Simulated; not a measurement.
# CH8ClNOSi2: molecular dynamics, part 2 of 2

Purpose: to follow the molecule's vibrations and see whether its bonds hold. The start is relaxed first. Runs: 102 steps of 0.25 fs under a Langevin thermostat at 700 K; 154 steps of 0.5 fs under a Nosé-Hoover thermostat at 400 K; 112 steps of 3 fs at constant energy, with velocities drawn for 1000 K. SMILES of the start: N[Si]([SiH3])(Cl)CO.

RKS B3LYP-D4/STO-3G.

## 7. Run 2

154 steps of 0.5 fs under a Nosé-Hoover thermostat at 400 K, from the relaxed start.

File input.yaml:

```yaml
crystal:
  periodic: [false, false, false]
  atoms:
    - { symbol: "N", position_ang: [-1.873011, 0.129774, 0.095037] }
    - { symbol: Si, position_ang: [-0.155015, 0.006586, 0.267229] }
    - { symbol: Si, position_ang: [0.487865, -2.166131, 0.364018] }
    - { symbol: Cl, position_ang: [0.529848, 1.001366, 2.063756] }
    - { symbol: C, position_ang: [0.644551, 1.14721, -1.038051] }
    - { symbol: O, position_ang: [0.490994, 2.57617, -0.718797] }
    - { symbol: H, position_ang: [-2.252011, 1.096105, -0.006131] }
    - { symbol: H, position_ang: [-2.461902, -0.371247, 0.794103] }
    - { symbol: H, position_ang: [1.901885, -2.250217, 0.640581] }
    - { symbol: H, position_ang: [0.217922, -2.805013, -0.903073] }
    - { symbol: H, position_ang: [-0.243417, -2.854627, 1.401584] }
    - { symbol: H, position_ang: [1.715464, 0.868398, -1.167975] }
    - { symbol: H, position_ang: [0.153487, 0.991872, -2.018374] }
    - { symbol: H, position_ang: [0.830439, 2.600455, 0.254892] }
basis:
  gaussian: { orbitals: STO-3G }
hamiltonian:
  xc: b3lyp
  dispersion: d4
md:
  timestep: 0.5
  n_steps: 154
  ensemble: nvt_nose_hoover
  temperature: 400.0
  initial_velocities: maxwell_boltzmann
  seed: 234419
  nose_hoover: { tau: 100.0, chain_length: 3 }
```

Launch:

```console
$ dft run input.yaml --threads 1 --pin off --max-ram 2048MiB --backend cpu --events-out ev --progress --plain --runs-dir out
```

The program printed:

```text
Warning: RAYON_NUM_THREADS=1 ignored (pool sized by the plan → 1); use --threads N
Engine: dft, x86_64-unknown-linux-gnu
Functional definition: B3LYP
  parameter a0 = 0.2
  parameter ax = 0.72
  parameter ac = 0.81
  exchange = (1 - a0 - ax)*slater_x + ax*b88_x + a0*exact_x
  correlation = (1 - ac)*vwn_rpa_c + ac*lyp_c
687 factors; integrals over basis functions are off by at most 1.5e-5 eV
mean field evaluation 1: about -32600.4426 eV, gradient 3.2e1 eV
mean field evaluation 2: about -32599.6683 eV, gradient 3.8e1 eV
mean field evaluation 4: about -32604.1219 eV, gradient 1.2e0 eV
mean field evaluation 8: about -32604.0817 eV, gradient 2.2e-2 eV
mean field -32604.08174222 eV, -1198.1779041863 hartree, gradient 2.3e-5 eV, S^2 0.000000; 0 other end points of the search recorded, 0 dependent functions left out
[... from here on, the SCF cycles and remarks between the steps are left out, and one step in 5 is shown ...]
md step     0: t =     0.00 fs  T =   400.0 K  F+E_penalty+E_count = -32604.70878264 eV  E_kin = 0.620448 eV  conserved = -32604.08833465 eV  (22 SCF iters)
md step     1: t =     0.50 fs  T =   395.4 K  F+E_penalty+E_count = -32604.70148910 eV  E_kin = 0.613260 eV  conserved = -32604.08822868 eV  (26 SCF iters, 3 dispersion substeps)
md step     4: t =     2.00 fs  T =   343.8 K  F+E_penalty+E_count = -32604.62055265 eV  E_kin = 0.533199 eV  conserved = -32604.08735988 eV  (25 SCF iters, 3 dispersion substeps)
md step     9: t =     4.50 fs  T =   266.6 K  F+E_penalty+E_count = -32604.50099023 eV  E_kin = 0.413598 eV  conserved = -32604.08748307 eV  (26 SCF iters, 3 dispersion substeps)
md step    14: t =     7.00 fs  T =   211.4 K  F+E_penalty+E_count = -32604.41444509 eV  E_kin = 0.327836 eV  conserved = -32604.08691718 eV  (25 SCF iters, 3 dispersion substeps)
md step    19: t =     9.50 fs  T =   231.6 K  F+E_penalty+E_count = -32604.44611107 eV  E_kin = 0.359305 eV  conserved = -32604.08751072 eV  (25 SCF iters, 3 dispersion substeps)
md step    24: t =    12.00 fs  T =   258.5 K  F+E_penalty+E_count = -32604.48708655 eV  E_kin = 0.400935 eV  conserved = -32604.08750346 eV  (26 SCF iters, 3 dispersion substeps)
md step    29: t =    14.50 fs  T =   251.2 K  F+E_penalty+E_count = -32604.47504891 eV  E_kin = 0.389611 eV  conserved = -32604.08766583 eV  (26 SCF iters, 3 dispersion substeps)
md step    34: t =    17.00 fs  T =   211.7 K  F+E_penalty+E_count = -32604.41243375 eV  E_kin = 0.328309 eV  conserved = -32604.08727741 eV  (25 SCF iters, 3 dispersion substeps)
md step    39: t =    19.50 fs  T =   192.1 K  F+E_penalty+E_count = -32604.38114055 eV  E_kin = 0.297929 eV  conserved = -32604.08739268 eV  (27 SCF iters, 3 dispersion substeps)
md step    44: t =    22.00 fs  T =   182.5 K  F+E_penalty+E_count = -32604.36509091 eV  E_kin = 0.283029 eV  conserved = -32604.08734048 eV  (27 SCF iters, 3 dispersion substeps)
md step    49: t =    24.50 fs  T =   188.4 K  F+E_penalty+E_count = -32604.37298968 eV  E_kin = 0.292172 eV  conserved = -32604.08744480 eV  (27 SCF iters, 3 dispersion substeps)
md step    54: t =    27.00 fs  T =   179.3 K  F+E_penalty+E_count = -32604.35763177 eV  E_kin = 0.278179 eV  conserved = -32604.08758579 eV  (27 SCF iters, 3 dispersion substeps)
md step    59: t =    29.50 fs  T =   160.2 K  F+E_penalty+E_count = -32604.32596304 eV  E_kin = 0.248533 eV  conserved = -32604.08713510 eV  (20 SCF iters, 3 dispersion substeps)
md step    64: t =    32.00 fs  T =   179.6 K  F+E_penalty+E_count = -32604.35483718 eV  E_kin = 0.278629 eV  conserved = -32604.08769449 eV  (26 SCF iters, 3 dispersion substeps)
md step    69: t =    34.50 fs  T =   173.8 K  F+E_penalty+E_count = -32604.34333696 eV  E_kin = 0.269643 eV  conserved = -32604.08725555 eV  (26 SCF iters, 3 dispersion substeps)
md step    74: t =    37.00 fs  T =   178.0 K  F+E_penalty+E_count = -32604.34786115 eV  E_kin = 0.276056 eV  conserved = -32604.08764880 eV  (26 SCF iters, 3 dispersion substeps)
md step    79: t =    39.50 fs  T =   155.5 K  F+E_penalty+E_count = -32604.31024539 eV  E_kin = 0.241200 eV  conserved = -32604.08722648 eV  (26 SCF iters, 3 dispersion substeps)
md step    84: t =    42.00 fs  T =   166.1 K  F+E_penalty+E_count = -32604.32430438 eV  E_kin = 0.257648 eV  conserved = -32604.08725356 eV  (26 SCF iters, 3 dispersion substeps)
md step    89: t =    44.50 fs  T =   208.3 K  F+E_penalty+E_count = -32604.38699038 eV  E_kin = 0.323074 eV  conserved = -32604.08759974 eV  (25 SCF iters, 3 dispersion substeps)
md step    94: t =    47.00 fs  T =   217.5 K  F+E_penalty+E_count = -32604.39722864 eV  E_kin = 0.337364 eV  conserved = -32604.08736966 eV  (26 SCF iters, 3 dispersion substeps)
md step    99: t =    49.50 fs  T =   214.4 K  F+E_penalty+E_count = -32604.38876769 eV  E_kin = 0.332565 eV  conserved = -32604.08772506 eV  (26 SCF iters, 3 dispersion substeps)
md step   104: t =    52.00 fs  T =   153.7 K  F+E_penalty+E_count = -32604.29027036 eV  E_kin = 0.238380 eV  conserved = -32604.08713031 eV  (26 SCF iters, 3 dispersion substeps)
md step   109: t =    54.50 fs  T =   129.8 K  F+E_penalty+E_count = -32604.25060798 eV  E_kin = 0.201403 eV  conserved = -32604.08721080 eV  (25 SCF iters, 3 dispersion substeps)
md step   114: t =    57.00 fs  T =   157.8 K  F+E_penalty+E_count = -32604.29072310 eV  E_kin = 0.244742 eV  conserved = -32604.08718939 eV  (27 SCF iters, 3 dispersion substeps)
md step   119: t =    59.50 fs  T =   212.1 K  F+E_penalty+E_count = -32604.37100766 eV  E_kin = 0.328923 eV  conserved = -32604.08758552 eV  (26 SCF iters, 3 dispersion substeps)
md step   124: t =    62.00 fs  T =   226.1 K  F+E_penalty+E_count = -32604.38720430 eV  E_kin = 0.350763 eV  conserved = -32604.08745635 eV  (25 SCF iters, 3 dispersion substeps)
md step   129: t =    64.50 fs  T =   186.9 K  F+E_penalty+E_count = -32604.32099464 eV  E_kin = 0.289895 eV  conserved = -32604.08741625 eV  (23 SCF iters, 3 dispersion substeps)
md step   134: t =    67.00 fs  T =   157.4 K  F+E_penalty+E_count = -32604.27028073 eV  E_kin = 0.244099 eV  conserved = -32604.08679556 eV  (26 SCF iters, 3 dispersion substeps)
md step   139: t =    69.50 fs  T =   213.0 K  F+E_penalty+E_count = -32604.35235419 eV  E_kin = 0.330410 eV  conserved = -32604.08761779 eV  (26 SCF iters, 3 dispersion substeps)
[... 2 lines left out ...]
[...]
Error: SIGTERM received: run cancelled behind 1085 evaluations of the mean field
```

It took 11 min on 1 thread of AMD EPYC 7R43 (Zen 3), shared host.

## 8. Frames and traces

The run was stopped at its time limit after 139 steps, short of the number asked for. What follows covers the steps that were done.

One step in 10; energies are changes from step 0:

```csv
time (fs),T (K),potential energy change (meV/atom),conserved energy change (meV/atom)
0.0,400,0.0,0.00
5.0,254,16.2,0.06
10.0,237,18.2,0.06
15.0,240,18.0,0.07
20.0,185,24.2,0.08
25.0,186,24.3,0.07
30.0,162,27.2,0.08
35.0,175,26.0,0.07
40.0,154,28.6,0.08
45.0,215,22.3,0.05
50.0,209,23.5,0.04
55.0,135,32.1,0.07
60.0,222,23.1,0.05
65.0,175,29.2,0.08
69.5,213,25.5,0.05
```

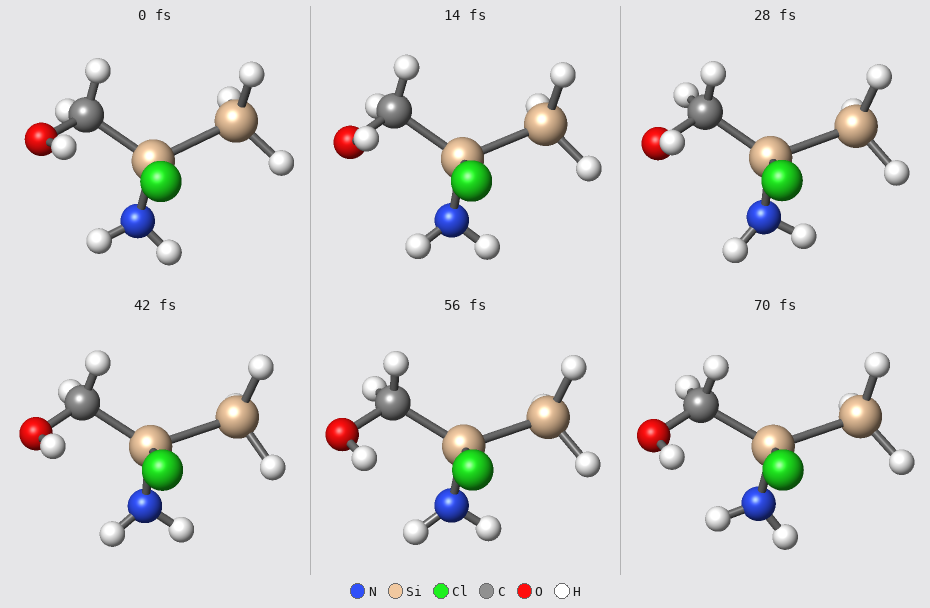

Six frames of the run, seen from a chosen angle. Sticks join atoms within a bonding distance in each frame.

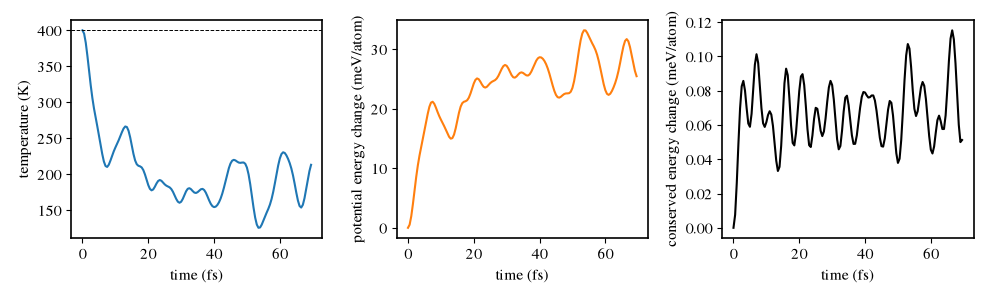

Time series of the run, each on its own scale. The dashed line is the set temperature.

## 9. Frames from the trajectory

Extended XYZ, with forces in eV/Å:

```xyz
14
time_fs=10.0 T=237 dE=0.2544
N    -1.877    0.044    0.114    0.531    1.616   -0.499
Si   -0.121    0.013    0.242   -0.200   -0.004    0.403
Si    0.437   -2.147    0.384   -0.438    0.066   -0.414
Cl    0.537    0.991    2.065   -0.078   -0.035   -0.103
C     0.738    1.196   -1.039   -1.016   -0.429   -0.359
O     0.434    2.576   -0.726    0.073    1.194    0.489
H    -2.243    1.039    0.154   -0.078   -0.758   -0.090
H    -2.490   -0.538    0.726    0.429   -0.061    0.186
H     1.829   -2.256    0.593    0.825   -0.260    0.245
H     0.096   -2.756   -0.868   -0.002   -0.233   -0.237
H    -0.331   -2.774    1.416   -0.028   -0.173    0.300
H     1.826    1.067   -1.199    0.140   -0.605    0.306
H     0.249    1.041   -2.021    0.081   -0.233   -0.099
H     0.974    2.725    0.142   -0.240   -0.085   -0.130
14
time_fs=20.0 T=185 dE=0.3393
N    -1.837    0.010    0.108   -0.416    0.334    0.276
Si   -0.095    0.024    0.228   -0.247    1.319   -0.152
Si    0.393   -2.138    0.395    0.100   -0.784   -0.122
Cl    0.543    0.980    2.064    0.009   -0.021   -0.061
C     0.772    1.208   -1.056   -1.507   -0.346    1.163
O     0.382    2.626   -0.725    1.179   -0.845   -0.256
H    -2.433    0.884    0.252    0.914   -0.740   -0.131
H    -2.201   -0.725    0.765   -0.368    0.302   -0.169
H     1.775   -2.393    0.629    0.523    0.031    0.031
H     0.018   -2.802   -0.827   -0.062   -0.085   -0.069
H    -0.333   -2.724    1.492   -0.176    0.017    0.040
H     1.835    0.925   -0.990    0.500    0.689   -0.202
H     0.415    0.962   -2.074   -0.015    0.276   -0.035
H     1.006    2.805    0.089   -0.434   -0.148   -0.313
14
time_fs=30.0 T=162 dE=0.3809
N    -1.786   -0.036    0.107   -1.590    0.719    0.431
Si   -0.075    0.066    0.213    0.290   -1.337    0.649
Si    0.363   -2.157    0.404    0.612   -0.395    0.041
Cl    0.549    0.968    2.062    0.073    0.181    0.088
C     0.742    1.210   -1.011    0.615    1.853   -0.241
O     0.369    2.635   -0.755   -0.106    0.193    0.282
H    -2.380    0.828    0.296    0.628   -0.654   -0.324
H    -2.171   -0.794    0.733    0.078    0.426   -0.344
H     1.772   -2.469    0.644   -0.459    0.140   -0.099
H    -0.081   -2.886   -0.775    0.086    0.183    0.180
H    -0.413   -2.630    1.543    0.157    0.090   -0.244
H     1.834    1.212   -0.901    0.536   -0.865    0.062
H     0.555    1.038   -2.083   -0.461   -0.343   -0.055
H     0.910    2.822    0.117   -0.460   -0.192   -0.425
14
time_fs=39.5 T=156 dE=0.3985
N    -1.772   -0.059    0.106   -0.841    1.245   -0.015
Si   -0.053    0.071    0.214   -0.248   -1.952    0.645
Si    0.346   -2.179    0.410    0.757    0.270    0.022
Cl    0.556    0.962    2.062    0.083    0.318    0.377
C     0.764    1.296   -0.983   -0.390   -2.197   -0.513
O     0.348    2.647   -0.795    0.318    1.461    0.973
H    -2.284    0.861    0.207   -0.059   -0.742   -0.104
H    -2.285   -0.799    0.659    0.545    0.614   -0.241
H     1.764   -2.506    0.638   -0.737    0.044   -0.066
H    -0.162   -2.915   -0.734    0.153    0.133    0.083
H    -0.473   -2.537    1.555    0.271   -0.137   -0.098
H     1.848    1.071   -0.885    0.221    0.540   -0.237
H     0.440    0.973   -1.990    0.242    0.290   -0.237
H     0.673    2.807    0.185   -0.314    0.115   -0.590
14
time_fs=49.5 T=214 dE=0.3200
N    -1.771   -0.014    0.084   -0.114   -0.627    0.332
Si   -0.038    0.021    0.235   -0.399    0.747   -0.277
Si    0.337   -2.190    0.416    0.453   -0.276    0.181
Cl    0.566    0.962    2.071    0.008    0.122    0.221
C     0.774    1.282   -0.989   -0.607    0.854   -0.399
O     0.330    2.715   -0.819    0.106   -0.861    0.391
H    -2.398    0.815    0.032    0.348    0.103    0.054
H    -2.248   -0.763    0.662    0.298    0.722   -0.509
H     1.695   -2.605    0.647    0.191    0.139   -0.096
H    -0.176   -2.891   -0.726   -0.098   -0.066   -0.212
H    -0.411   -2.578    1.579   -0.214   -0.132    0.116
H     1.893    1.214   -1.004   -0.325   -0.118    0.369
H     0.451    1.062   -2.032    0.067   -0.202    0.183
H     0.345    2.869    0.211    0.287   -0.406   -0.354
14
time_fs=59.5 T=212 dE=0.3378
N    -1.748    0.035    0.054   -0.028   -0.984    0.432
Si   -0.036   -0.010    0.247   -0.194    1.710   -0.597
Si    0.339   -2.215    0.427   -0.227   -0.034   -0.223
Cl    0.575    0.966    2.085   -0.076   -0.009   -0.075
C     0.735    1.304   -1.014    0.257    0.162    0.329
O     0.314    2.740   -0.834   -0.342   -1.486    0.272
H    -2.299    0.887   -0.117   -0.036    0.463    0.018
H    -2.303   -0.640    0.638    0.151    0.504   -0.399
H     1.695   -2.580    0.577    0.849   -0.140    0.085
H    -0.188   -2.836   -0.751   -0.077   -0.181   -0.261
H    -0.402   -2.689    1.556   -0.179   -0.075    0.273
H     1.849    1.295   -0.880   -0.288   -0.411   -0.167
H     0.513    1.020   -2.069    0.046    0.104    0.281
H     0.234    2.745    0.196    0.143    0.376    0.034
14
time_fs=69.5 T=213 dE=0.3564
N    -1.726    0.079    0.023   -0.104    0.687   -0.455
Si   -0.042    0.008    0.243    0.041   -0.350    0.305
Si    0.352   -2.252    0.433   -0.298    0.775   -0.597
Cl    0.583    0.970    2.099   -0.120   -0.021   -0.230
C     0.699    1.323   -1.001    0.736   -2.075    0.507
O     0.278    2.694   -0.835   -0.441    0.423   -0.244
H    -2.043    1.033   -0.199   -0.643    0.361   -0.145
H    -2.455   -0.413    0.557   -0.017   -0.301    0.353
H     1.754   -2.510    0.508    0.363   -0.268    0.191
H    -0.172   -2.829   -0.788    0.099   -0.094    0.124
H    -0.399   -2.788    1.550    0.207    0.073   -0.008
H     1.790    1.147   -0.823    0.103    0.647   -0.307
H     0.514    1.015   -2.054   -0.163    0.217    0.169
H     0.294    2.824    0.180    0.236   -0.074    0.336
```

Reading of run 2. Against a set 400 K the second half averages 183 K with a spread of 29 K; 27 meV/atom has gone into potential energy, and a thermostat that acts over some 100 fs has not made it up in 70 fs. The conserved energy strays from its start by at most 0.12 meV/atom, 0.5 % of the mean kinetic energy, so a step of 0.5 fs is short enough over this time. The bonds all hold.

## 10. Run 3

112 steps of 3 fs at constant energy, with velocities drawn for 1000 K, from the relaxed start.

input.yaml, as its differences from that of step 7:

```diff
@@ -23,8 +23,7 @@
 md:
-  timestep: 0.5
-  n_steps: 154
-  ensemble: nvt_nose_hoover
-  temperature: 400.0
+  timestep: 3.0
+  n_steps: 112
+  ensemble: nve
+  temperature: 1000.0
   initial_velocities: maxwell_boltzmann
-  seed: 234419
-  nose_hoover: { tau: 100.0, chain_length: 3 }
+  seed: 471640
```

Launch:

```console
$ dft run input.yaml --threads 1 --pin off --max-ram 2048MiB --backend cpu --events-out ev --progress --plain --runs-dir out
```

The program printed:

```text
Warning: RAYON_NUM_THREADS=1 ignored (pool sized by the plan → 1); use --threads N
Engine: dft, x86_64-unknown-linux-gnu
Functional definition: B3LYP
  parameter a0 = 0.2
  parameter ax = 0.72
  parameter ac = 0.81
  exchange = (1 - a0 - ax)*slater_x + ax*b88_x + a0*exact_x
  correlation = (1 - ac)*vwn_rpa_c + ac*lyp_c
687 factors; integrals over basis functions are off by at most 1.5e-5 eV
mean field evaluation 1: about -32600.4426 eV, gradient 3.2e1 eV
mean field evaluation 2: about -32599.6683 eV, gradient 3.8e1 eV
mean field evaluation 4: about -32604.1219 eV, gradient 1.2e0 eV
mean field evaluation 8: about -32604.0817 eV, gradient 2.2e-2 eV
mean field -32604.08174222 eV, -1198.1779041863 hartree, gradient 2.3e-5 eV, S^2 0.000000; 0 other end points of the search recorded, 0 dependent functions left out
[... from here on, the SCF cycles and remarks between the steps are left out, and one step in 2 is shown ...]
md step     0: t =     0.00 fs  T =  1000.0 K  F+E_penalty+E_count = -32604.70878264 eV  E_kin = 1.551120 eV  conserved = -32603.15766265 eV  (22 SCF iters)
md step     1: t =     3.00 fs  T =   768.2 K  F+E_penalty+E_count = -32603.20936548 eV  E_kin = 1.191550 eV  conserved = -32602.01781527 eV  (24 SCF iters, 11 dispersion substeps)
md step     3: t =     9.00 fs  T =   941.5 K  F+E_penalty+E_count = -32598.89637896 eV  E_kin = 1.460448 eV  conserved = -32597.43593055 eV  (32 SCF iters, 11 dispersion substeps)
md step     5: t =    15.00 fs  T =  2483.8 K  F+E_penalty+E_count = -32600.89899952 eV  E_kin = 3.852704 eV  conserved = -32597.04629505 eV  (25 SCF iters, 11 dispersion substeps)
md step     7: t =    21.00 fs  T = 26710831.1 K  F+E_penalty+E_count = -32579.33191645 eV  E_kin = 41431.704044 eV  conserved = 8852.37212729 eV  (165 SCF iters, 477 dispersion substeps)
md step     9: t =    27.00 fs  T = 26722130.2 K  F+E_penalty+E_count = -32570.71075299 eV  E_kin = 41449.230278 eV  conserved = 8878.51952474 eV  (326 SCF iters, 569 dispersion substeps)
md step    11: t =    33.00 fs  T = 26776719.1 K  F+E_penalty+E_count = -32573.69359553 eV  E_kin = 41533.904197 eV  conserved = 8960.21060169 eV  (528 SCF iters, 569 dispersion substeps)
md step    13: t =    39.00 fs  T = 26777239.9 K  F+E_penalty+E_count = -32573.79313685 eV  E_kin = 41534.711941 eV  conserved = 8960.91880405 eV  (331 SCF iters, 569 dispersion substeps)
md step    15: t =    45.00 fs  T = 26784426.7 K  F+E_penalty+E_count = -32573.62990765 eV  E_kin = 41545.859581 eV  conserved = 8972.22967372 eV  (320 SCF iters, 569 dispersion substeps)
md step    17: t =    51.00 fs  T = 26869233.5 K  F+E_penalty+E_count = -32560.18418129 eV  E_kin = 41677.405058 eV  conserved = 9117.22087678 eV  (555 SCF iters, 567 dispersion substeps)
md step    19: t =    57.00 fs  T = 26872294.4 K  F+E_penalty+E_count = -32556.21159652 eV  E_kin = 41682.152947 eV  conserved = 9125.94135002 eV  (654 SCF iters, 567 dispersion substeps)
md step    20: t =    60.00 fs  T = 26872109.8 K  F+E_penalty+E_count = -32556.65575318 eV  E_kin = 41681.866663 eV  conserved = 9125.21091026 eV  (660 SCF iters, 567 dispersion substeps)
[... 2 lines left out ...]
[...]
Error: SIGTERM received: run cancelled behind 797 evaluations of the mean field
```

Run time: 11 min. Hardware: 1 thread of AMD EPYC 7R43 (Zen 3), shared host.

## 11. What the atoms did

The run was stopped at its time limit after 20 steps, short of the number asked for. What follows covers the steps that were done.

The trajectory, step by step (energies from step 0):

```csv
time (fs),T (K),potential energy change (meV/atom),total energy change (meV/atom)
0.0,1000,0.0,0.00
3.0,768,107.1,81.42
6.0,1128,170.3,184.54
9.0,942,415.2,408.70
12.0,1345,356.9,395.06
15.0,2484,272.1,436.53
18.0,6558912,9786.5,736365.67
21.0,26710831,1812.6,2961109.27
24.0,26711766,1679.0,2961079.22
27.0,26722130,2428.4,2962976.94
30.0,26776810,2172.5,2968779.24
33.0,26776719,2215.4,2968812.02
36.0,26776791,2249.7,2968854.34
39.0,26777240,2208.3,2968862.60
42.0,26779020,2172.7,2969024.28
45.0,26784427,2219.9,2969670.52
48.0,26801680,3289.6,2972651.74
51.0,26869233,3180.3,2980027.04
54.0,26869040,3310.9,2980136.18
57.0,26872294,3464.1,2980649.93
60.0,26872110,3432.4,2980597.76
```

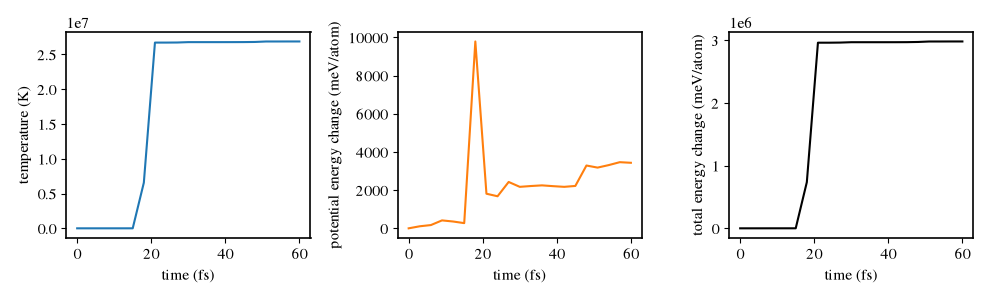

Time series of the run, each on its own scale.

Bonds that form or break, judged by distance (formed within 1.15 times the sum of covalent radii and held on average over 12 fs, broken when stretched by half; pairs already stretched at the start don't count as bonds):

```csv
time (fs),bond,event
12.0,N1–H8,breaks
18.0,Si3–H10,breaks
21.0,N1–Si2,breaks
21.0,N1–H7,breaks
45.0,C5–H13,breaks
48.0,C5–H12,breaks
57.0,O6–H14,breaks
```

Reading of run 3. The run blows up, reaching 26872294 K, so it describes no real motion.

## 12. What came out

The summary covers parts 1 to 2.

| quantity | value |
| --- | --- |
| relaxation of the start | 11 moves, 0.796 eV lower |
| run 1: length | 102 steps of 0.25 fs |
| run 1: temperature, first and last step | 650 and 195 K |
| run 1: temperature, second half | mean 287 K, from 180 to 380 K |
| run 1: potential energy, second half | +36 meV/atom from this run's first step |
| run 1: bonds formed or broken | 0 |
| run 2: length | 139 steps of 0.5 fs, cut short |
| run 2: temperature, first and last step | 400 and 213 K |
| run 2: temperature, second half | mean 183 K, from 125 to 230 K |
| run 2: potential energy, second half | +27 meV/atom from this run's first step |
| run 2: largest change of the conserved energy | 0.12 meV/atom |
| run 2: bonds formed or broken | 0 |
| run 3: length | 20 steps of 3 fs, cut short |
| run 3: temperature, first and last step | 1000 and 26872110 K |
| run 3: temperature, second half | mean 26814124 K, from 26776719 to 26872294 K |
| run 3: potential energy, second half | +2720 meV/atom from this run's first step |
| run 3: largest change of the total energy | 2980649.93 meV/atom |
| run 3: bonds formed or broken | 7 |

**Reading.** Mean temperatures of the second halves: 287 K, 183 K, none that means anything (unstable run). Bonds changed in run 3 (an artefact of the unstable or too long step). The run was cut short, and these figures cover the steps done. Averages from a run of 60 fs with 14 atoms are rough. The nuclei move classically, without zero-point motion, which matters most for hydrogen. In so small a basis the energies are only a sketch.
